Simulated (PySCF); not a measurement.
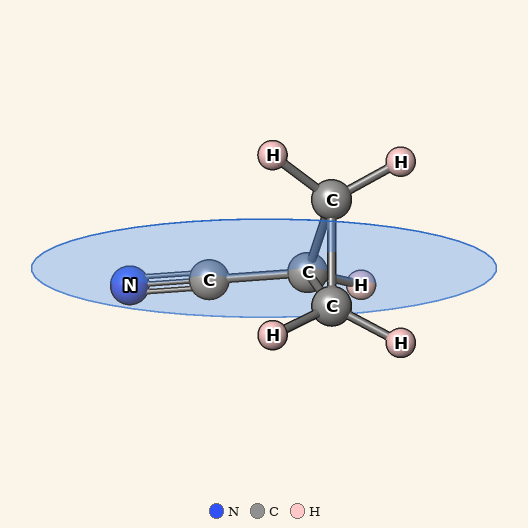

All proper rotation axes (lines) and mirror planes (discs) of the structure are drawn in. Depth is shown by fading: the farther an atom, the more it takes the colour of the background. The geometry was computed by an optimisation with GFN2-xTB. No frequency run is at hand to confirm it as a minimum.

Name the symmetry elements and the point group.

It has 1 mirror plane. Point group Cs. The group has 2 operations. The geometry is achiral, and symmetry allows a dipole moment.

The PBE0/pcSseg-1 NMR shielding run behind this (10 atoms in its input) took 6.9 s of wall time on one thread (processor not recorded).
